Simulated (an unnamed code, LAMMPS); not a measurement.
# A frame of liquid Zn38Se23S15 from 2200 K, run at 600 K (76 atoms): a short ab initio trajectory, part 2 of 3

Aim: follow a frame of liquid Zn38Se23S15 from 2200 K, run at 600 K (76 atoms) for a short time with forces from DFT, then look at structure and electrons in the last frame.

unnamed code; Kohn-Sham DFT, PBE, PAW (set soft_2, large core), plane waves.

The cell: 38 Zn, 23 Se and 15 S. The network of bonds at the start is that of the classical potential that made the cell. The cell was made at 2200 K but the dynamics is set to 600 K: the trajectory isn't one at 2200 K. Sampling is at Γ alone, for a cell whose shortest periodic width is 12 Å.

So far. Step 3 (Single point at the start): The r.m.s. force component of 0.66 eV/Å sets the starting point.

### Step 4. Dynamics started at 600 K

A Nosé–Hoover thermostat steers the temperature while disturbing the dynamics little. The time step is 2.0 fs.

input.yaml

```yaml
crystal:
  lattice:
    - [11.9218, 0.0, 0.0]
    - [0.0, 11.9218, 0.0]
    - [0.0, 0.0, 11.9218]
  atoms:
    [... the 76 atom lines of step 3 ...]
kpoints:
  mp_grid: { grid: [1, 1, 1] }
hamiltonian:
  xc: pbe
  pseudopotentials: { kind: paw, core: large }
scf:
  occupations: { method: gaussian, width: 0.05 }
output:
  forces: true
md:
  timestep: 2.0
  n_steps: 100
  ensemble: nvt_nose_hoover
  temperature: 600
  initial_velocities: maxwell_boltzmann
  seed: 7030
```

Command:

```sh
> dft run input.yaml --threads 4 --pin off --max-ram 8192MiB --backend cpu --events-out ev --progress --plain --runs-dir out
```

Numbers of over 12 decimals in the logs are rounded to 6 here.

Output:

```text
Warning: md: disabling space-group detection — thermal motion breaks the input geometry's symmetry, so no spatial operation reduces the k-mesh or symmetrises the density; time reversal is kept, so that k and −k are solved as one point where they differ and the mesh holds both, and exact exchange and, on two spinor components, a DFT+U term hold to it where the run has them: [...]
[...]
Crystal: 76 atoms, lattice volume = 1694.437 Å³
Basis set: ecut = 420 eV, 33059 PW (Γ), exchange–correlation on 160×160×160 points (8 copies of the dense FFT grid, shifted against one another)
Bands: 418, of which v1, the nominal top of the filled ones, is band 342 counted from 1 (341 counted from 0)
Symmetry: 1 space group operations
k-points: 1
[...]
SCF iter   1: F=—  HF=-198967.851370 eV  |F-HF|=—  |Δ(HF+E_count)|=         —  Δρ=4.00e-2  dr2=1.06e2  ethr=3.10e-3  ⟨swp⟩=9.0  Hψ=2195  notcnv=0  defer=8
[...]
SCF iter  16: F=-198957.473999 eV  HF=-198957.473999 eV  |F-HF|=2.52e-8  |Δ(HF+E_count)|=   2.27e-9  Δρ=9.01e-7  dr2=2.37e-8  ethr=1.11e-11  ⟨swp⟩=4.0  Hψ=1412  notcnv=0
SCF 1 converged in 16 iterations: F = -198957.473999 eV  dr2 = 2.37e-8
[...]
md step     0: t =     0.00 fs  T =   600.0 K  F+E_penalty+E_count = -198957.47399923 eV  E_kin = 5.816700 eV  conserved = -198951.65729928 eV  (16 SCF iters)
[... from here on, the SCF cycles and remarks between the steps are left out ...]
md step     1: t =     2.00 fs  T =   603.4 K  F+E_penalty+E_count = -198957.50733577 eV  E_kin = 5.849991 eV  conserved = -198951.65734187 eV  (10 SCF iters)
md step     2: t =     4.00 fs  T =   611.5 K  F+E_penalty+E_count = -198957.58533242 eV  E_kin = 5.927869 eV  conserved = -198951.65742503 eV  (10 SCF iters)
md step     3: t =     6.00 fs  T =   624.0 K  F+E_penalty+E_count = -198957.70681649 eV  E_kin = 6.049099 eV  conserved = -198951.65754704 eV  (10 SCF iters)
md step     4: t =     8.00 fs  T =   640.8 K  F+E_penalty+E_count = -198957.87006547 eV  E_kin = 6.211851 eV  conserved = -198951.65770805 eV  (10 SCF iters)
md step     5: t =    10.00 fs  T =   661.6 K  F+E_penalty+E_count = -198958.07280303 eV  E_kin = 6.413694 eV  conserved = -198951.65790763 eV  (4 SCF iters)
md step     6: t =    12.00 fs  T =   686.1 K  F+E_penalty+E_count = -198958.31218537 eV  E_kin = 6.651573 eV  conserved = -198951.65814775 eV  (4 SCF iters)
md step     7: t =    14.00 fs  T =   714.0 K  F+E_penalty+E_count = -198958.58478400 eV  E_kin = 6.921785 eV  conserved = -198951.65843334 eV  (4 SCF iters)
md step     8: t =    16.00 fs  T =   744.7 K  F+E_penalty+E_count = -198958.88656723 eV  E_kin = 7.219960 eV  conserved = -198951.65876550 eV  (4 SCF iters)
md step     9: t =    18.00 fs  T =   777.9 K  F+E_penalty+E_count = -198959.21289176 eV  E_kin = 7.541044 eV  conserved = -198951.65914337 eV  (4 SCF iters)
md step    10: t =    20.00 fs  T =   812.8 K  F+E_penalty+E_count = -198959.55851167 eV  E_kin = 7.879305 eV  conserved = -198951.65956815 eV  (11 SCF iters)
md step    11: t =    22.00 fs  T =   848.8 K  F+E_penalty+E_count = -198959.91761393 eV  E_kin = 8.228375 eV  conserved = -198951.66003545 eV  (5 SCF iters)
md step    12: t =    24.00 fs  T =   885.2 K  F+E_penalty+E_count = -198960.28389732 eV  E_kin = 8.581335 eV  conserved = -198951.66053753 eV  (4 SCF iters)
md step    13: t =    26.00 fs  T =   921.2 K  F+E_penalty+E_count = -198960.65070787 eV  E_kin = 8.930862 eV  conserved = -198951.66106433 eV  (4 SCF iters)
md step    14: t =    28.00 fs  T =   956.2 K  F+E_penalty+E_count = -198961.01125471 eV  E_kin = 9.269472 eV  conserved = -198951.66159507 eV  (4 SCF iters)
md step    15: t =    30.00 fs  T =   989.2 K  F+E_penalty+E_count = -198961.35893087 eV  E_kin = 9.589866 eV  conserved = -198951.66210031 eV  (5 SCF iters)
md step    16: t =    32.00 fs  T =  1019.7 K  F+E_penalty+E_count = -198961.68776554 eV  E_kin = 9.885411 eV  conserved = -198951.66254218 eV  (5 SCF iters)
md step    17: t =    34.00 fs  T =  1047.1 K  F+E_penalty+E_count = -198961.99301462 eV  E_kin = 10.150764 eV  conserved = -198951.66287360 eV  (5 SCF iters)
md step    18: t =    36.00 fs  T =  1071.0 K  F+E_penalty+E_count = -198962.27184937 eV  E_kin = 10.382582 eV  conserved = -198951.66304690 eV  (4 SCF iters)
md step    19: t =    38.00 fs  T =  1091.4 K  F+E_penalty+E_count = -198962.52402956 eV  E_kin = 10.580208 eV  conserved = -198951.66302853 eV  (5 SCF iters)
md step    20: t =    40.00 fs  T =  1108.5 K  F+E_penalty+E_count = -198962.75235676 eV  E_kin = 10.746114 eV  conserved = -198951.66281391 eV  (13 SCF iters)
md step    21: t =    42.00 fs  T =  1122.9 K  F+E_penalty+E_count = -198962.96264100 eV  E_kin = 10.885853 eV  conserved = -198951.66244652 eV  (6 SCF iters)
md step    22: t =    44.00 fs  T =  1135.4 K  F+E_penalty+E_count = -198963.16295746 eV  E_kin = 11.007292 eV  conserved = -198951.66202170 eV  (5 SCF iters)
md step    23: t =    46.00 fs  T =  1147.0 K  F+E_penalty+E_count = -198963.36217091 eV  E_kin = 11.119139 eV  conserved = -198951.66166537 eV  (4 SCF iters)
[...]
md step    93: t =   186.00 fs  T =  1052.0 K  F+E_penalty+E_count = -198972.64819025 eV  E_kin = 10.198556 eV  conserved = -198951.67006872 eV  (4 SCF iters)
md step    94: t =   188.00 fs  T =  1059.7 K  F+E_penalty+E_count = -198972.86117138 eV  E_kin = 10.272814 eV  conserved = -198951.67028121 eV  (4 SCF iters)
md step    95: t =   190.00 fs  T =  1065.8 K  F+E_penalty+E_count = -198973.06116551 eV  E_kin = 10.332748 eV  conserved = -198951.67042148 eV  (5 SCF iters)
md step    96: t =   192.00 fs  T =  1070.3 K  F+E_penalty+E_count = -198973.24570081 eV  E_kin = 10.375971 eV  conserved = -198951.67051065 eV  (3 SCF iters)
md step    97: t =   194.00 fs  T =  1072.9 K  F+E_penalty+E_count = -198973.41329169 eV  E_kin = 10.401164 eV  conserved = -198951.67055601 eV  (4 SCF iters)
md step    98: t =   196.00 fs  T =  1073.6 K  F+E_penalty+E_count = -198973.56327364 eV  E_kin = 10.407881 eV  conserved = -198951.67056440 eV  (3 SCF iters)
md step    99: t =   198.00 fs  T =  1072.4 K  F+E_penalty+E_count = -198973.69565709 eV  E_kin = 10.396386 eV  conserved = -198951.67054865 eV  (4 SCF iters)
md step   100: t =   200.00 fs  T =  1069.4 K  F+E_penalty+E_count = -198973.81095583 eV  E_kin = 10.367475 eV  conserved = -198951.67051840 eV  (9 SCF iters)
SCF converged after 9 iterations
Free energy (F): -198973.810956 eV
[...]
Internal energy: -198973.810930 eV  (E = F + TS)
E sigma→0 (E₀):  -198973.810943 eV
Entropy (-TS):   -0.000026 eV (-0.000 meV/atom)
Fermi energy:    6.264692 eV
[...]
--- Forces (eV/Å), atoms counted from 1 ---
  atom   1  Zn     0.50682636    -0.79679242    -0.43272571
  atom   2  Zn     0.18808277    -0.14583845    -0.15691749
  atom   3  Zn    -0.05527491    -0.51811155     0.73948755
  atom   4  Zn     0.14881652    -0.38298400     0.41408005
  atom   5  Zn    -0.03902144     0.09837521    -0.07342112
  atom   6  Zn    -0.41723739    -0.37966426    -1.10548494
  atom   7  Zn     0.07735415    -1.18035962    -0.94961150
  atom   8  Zn     0.30193748    -0.23536000     1.20786970
  atom   9  Zn    -0.03076567    -0.52454183     0.01530449
  atom  10  Zn     0.18950891     0.58145116     0.38514913
  atom  11  Zn     0.93044648     0.29173144     0.24453040
  atom  12  Zn    -0.54039478    -0.54271034     0.67373555
  atom  13  Zn    -0.36105797     0.47311564    -0.55032425
  atom  14  Zn     0.13540085     0.13647209    -0.34794652
[...]
atom  75  S      0.34466873     0.25824380     0.83884761
  atom  76  S     -0.24166567     0.14693227    -0.78311116
  max |Σ_I F_I| component: 2.69e-5 eV/Å
--- MD trajectory: 100 steps, t = 0.0 → 200.0 fs ---
  final state: T = 1069.4 K   F+E_penalty+E_count = -198973.81095583 eV   E_kin = 10.367475 eV
  conserved energy: peak-to-peak 1.407e-2 eV (1.852e-4 eV/atom) over 200.0 fs
```

Run time: 19 min. Hardware: 4 threads of Intel Xeon Platinum 8259CL at 2.50GHz (Skylake/Cascade Lake), shared host; peak memory 2.5 GiB; 72 min of CPU time.

The program notes that it switched symmetry off.

The trajectory, sampled:

```csv
time (fs),T (K),potential (meV/atom),conserved (meV/atom)
0.0,600,0.0,0.00
14.0,714,-14.6,-0.01
26.0,921,-41.8,-0.05
40.0,1108,-69.5,-0.07
54.0,1194,-89.2,-0.07
66.0,1245,-106.8,-0.09
80.0,1294,-126.3,-0.11
94.0,1326,-142.6,-0.09
106.0,1355,-157.7,-0.11
120.0,1309,-167.1,-0.14
134.0,1162,-163.5,-0.09
146.0,1156,-174.9,-0.14
160.0,1124,-185.1,-0.18
174.0,1012,-183.9,-0.12
186.0,1052,-199.7,-0.17
200.0,1069,-215.0,-0.17
```

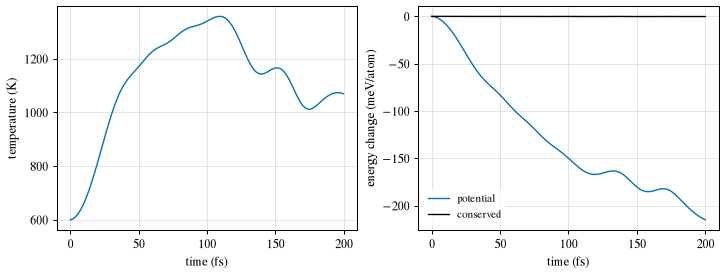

Temperature and energies against time.

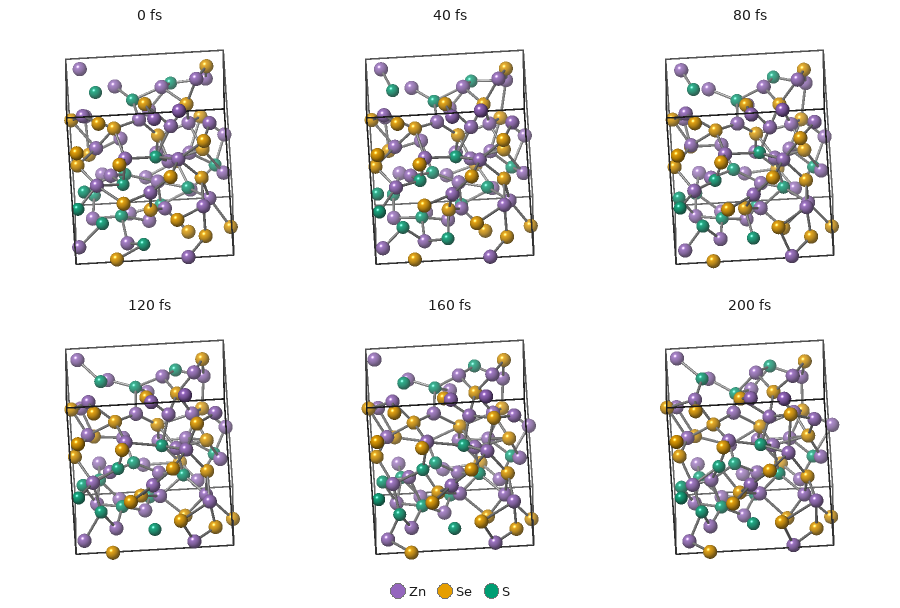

6 frames of the run. Bonds to atoms that aren't drawn are left out.

Mean square displacement from the first frame to the last: Zn 0.68 Å², Se 0.62 Å², S 0.70 Å².

Table of mean square displacement by time lag:

```csv
time lag (fs),S (Å²),Se (Å²),Zn (Å²)
2.0,4.2e-4,1.4e-4,1.6e-4
14.0,0.0200,0.00694,0.00763
22.0,0.0474,0.0171,0.0187
34.0,0.103,0.0404,0.0436
46.0,0.165,0.0720,0.0768
54.0,0.205,0.0969,0.103
66.0,0.260,0.139,0.145
78.0,0.310,0.184,0.191
86.0,0.341,0.215,0.222
100.0,0.396,0.271,0.278
```

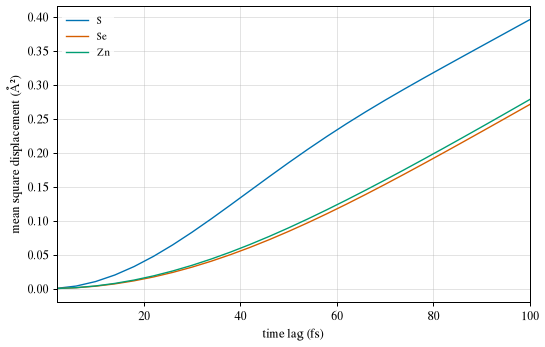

Mean square displacement against time lag.

Over the second half of 200 fs the temperature averages 1163 K, falling from about 1339 to 1055 K (means over the first and last quarter of that half). The conserved energy stays within 0.19 meV/atom, peak to peak. From first frame to last S has the largest mean square displacement, 0.70 Å² at the end; the farthest move is 1.67 Å. The mean temperature of 1163 K lies well off the 600 K of the input, so the thermostat hasn't yet brought the run to equilibrium. The run spans 0.20 ps, too short for its means to be equilibrium values.

### Step 5. Local order late in the run

The g(r) is a mean over the second half; what follows it is taken at the last frame.

Bonds before and after, by the cutoffs listed below:

```csv
pair,bonds before,bonds after,mean before (Å),mean after (Å),spread before (Å),spread after (Å)
Zn-S,55,54,2.569,2.422,0.182,0.174
Se-S,1,1,2.535,2.523,0.000,0.000
```

Density 4.69 g/cm³, 22.30 Å³ an atom.

Mean of 14 frames. g(r), total and by pair (bins of 0.2 Å):

```csv
r (Å),total,Zn-Zn,Zn-Se,Zn-S,Se-Se,Se-S,S-S
1.90,0.01,0.00,0.00,0.07,0.00,0.00,0.00
2.10,0.39,0.06,0.22,1.50,0.00,0.09,0.00
2.30,1.88,0.13,2.98,4.68,0.00,0.11,0.00
2.50,1.80,0.20,3.71,3.08,0.11,0.07,0.00
2.70,0.91,0.34,1.95,1.05,0.10,0.13,0.00
2.90,0.58,0.58,0.86,0.69,0.17,0.13,0.14
3.10,0.73,0.95,0.79,0.55,0.50,0.41,1.15
3.30,1.01,1.69,0.74,0.49,0.82,1.18,1.27
3.50,1.10,1.50,0.52,0.74,1.90,1.40,2.18
3.70,1.21,1.59,0.67,0.83,1.62,1.73,2.17
3.90,1.18,1.36,0.75,0.71,1.73,1.89,2.25
4.10,1.21,1.18,0.77,0.78,2.02,2.04,2.46
4.30,1.10,1.11,0.86,0.79,1.77,1.17,2.77
4.50,0.93,0.97,0.84,0.89,1.58,0.78,0.49
4.70,0.89,0.98,0.75,1.06,1.02,0.86,0.29
4.90,0.82,0.85,0.77,0.97,0.63,0.88,0.50
5.10,0.98,0.99,1.00,1.27,0.79,0.68,0.56
5.30,1.00,0.92,1.32,1.10,0.65,0.67,0.35
5.50,1.00,0.96,1.25,1.19,0.37,0.82,0.51
5.70,1.02,1.04,1.23,1.17,0.32,0.97,0.42
5.90,1.06,0.81,1.31,1.33,0.62,0.92,0.58
```

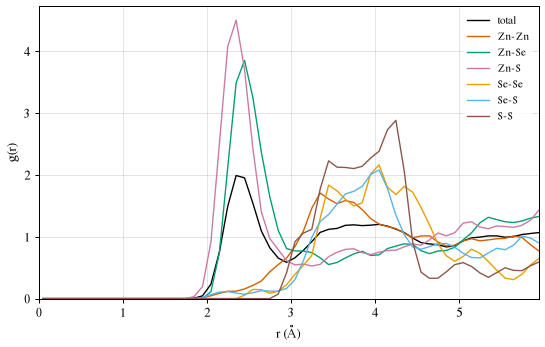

Pair distribution functions, lightly smoothed.

Bonds by pair of elements; cutoffs follow the first minimum of g(r), held within bounds set by covalent radii, and pairs that aren't listed don't count as bonded:

```csv
pair A-B,cutoff (Å),bonds,mean length (Å),spread (Å),shortest (Å),B about A,A about B
Zn-Se,3.02,83,2.56,0.192,2.19,2.18,3.61
Zn-S,3.02,54,2.42,0.174,2.14,1.42,3.6
Se-S,2.54,1,2.52,0,2.52,0.043,0.067
```

The cutoff for Zn-Se falls short of the minimum of g(r), so counts run low and odd coordinations can be artefacts.

How many atoms have how many bonded neighbours:

```csv
element,mean,2,3,4,5,6
S,3.67,1,4,9,1,0
Se,3.65,1,11,7,3,1
Zn,3.60,3,12,20,3,0
```

Bond angles, per cent of each kind in bins of 5°:

```csv
angle (°),Zn-Se-Zn,S-Zn-Se,Se-Zn-Se,Zn-S-Zn,S-Zn-S
55–60,1.7,0.0,0.0,0.0,0.0
60–65,3.4,0.0,0.0,4.0,0.0
65–70,0.8,0.0,2.6,5.4,0.0
70–75,5.0,0.0,2.6,1.4,0.0
75–80,10.9,5.1,5.3,5.4,0.0
80–85,7.6,10.1,2.6,8.1,8.8
85–90,7.6,6.3,0.0,8.1,5.9
90–95,3.4,6.3,15.8,9.5,20.6
95–100,5.0,7.6,5.3,12.2,5.9
100–105,6.7,10.1,14.5,4.0,0.0
105–110,6.7,8.9,9.2,2.7,11.8
110–115,6.7,6.3,4.0,6.8,5.9
115–120,10.9,7.6,9.2,10.8,2.9
120–125,7.6,7.6,2.6,1.4,17.6
125–130,1.7,7.6,6.6,2.7,8.8
130–135,1.7,2.5,6.6,6.8,0.0
135–140,2.5,3.8,4.0,2.7,2.9
140–145,2.5,2.5,1.3,1.4,2.9
145–150,0.8,3.8,4.0,1.4,0.0
150–155,0.8,0.0,0.0,2.7,0.0
155–160,1.7,2.5,4.0,1.4,0.0
160–165,2.5,0.0,0.0,1.4,0.0
165–170,0.8,0.0,0.0,0.0,2.9
170–175,0.8,1.3,0.0,0.0,2.9
```

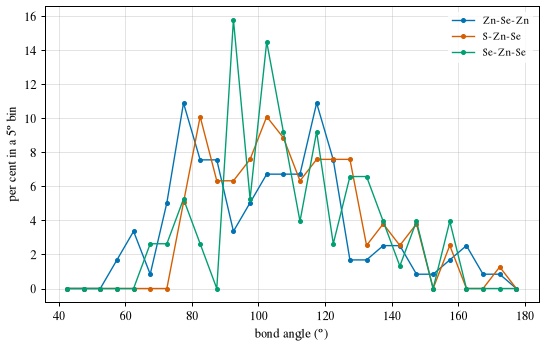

Distributions of the most common bond angles.

Bond angles (no mean is given where the spread exceeds 20°):

```csv
angle,count,mean (°),spread (°)
Zn-Se-Zn,119,-,-
S-Zn-Se,79,-,-
Se-Zn-Se,76,-,-
Zn-S-Zn,74,-,-
S-Zn-S,34,-,-
```

Bond length by coordination (bonds to H left out):

```csv
element,coordination,atoms,mean bond length (Å)
S,2,1,2.32
S,3,4,2.35
S,4,9,2.43
S,5,1,2.56
Se,2,1,2.47
Se,3,11,2.50
Se,4,7,2.58
Se,5,3,2.62
Se,6,1,2.66
Zn,2,3,2.30
Zn,3,12,2.42
Zn,4,20,2.54
Zn,5,3,2.60
```

Rings of the network by King's shortest-path rule, up to 12 atoms, one path for each pair of neighbours; H, halogens, alkali and alkaline-earth atoms are left out, and the last column divides by all other atoms, bonded or not:

```csv
ring size (atoms),rings,per network atom
4,26,0.342
6,53,0.697
7,4,0.053
8,54,0.711
9,3,0.039
10,14,0.184
11,1,0.013
12,1,0.013
```

Rings of 8 atoms are the most common (35 % of those counted); sizes run from 4 to 12, where the search stops.

[end of part 2 of 3]

[Logs are printed without paths, hosts, clocks, repeated set-up lines and the standing remarks that a program may print on its own settings, such as how far it seeks lower states.]

[Hosts, paths, dates, database ids (printed as entryN), source tags and the programs' standing remarks are cut or masked in the printed files.]
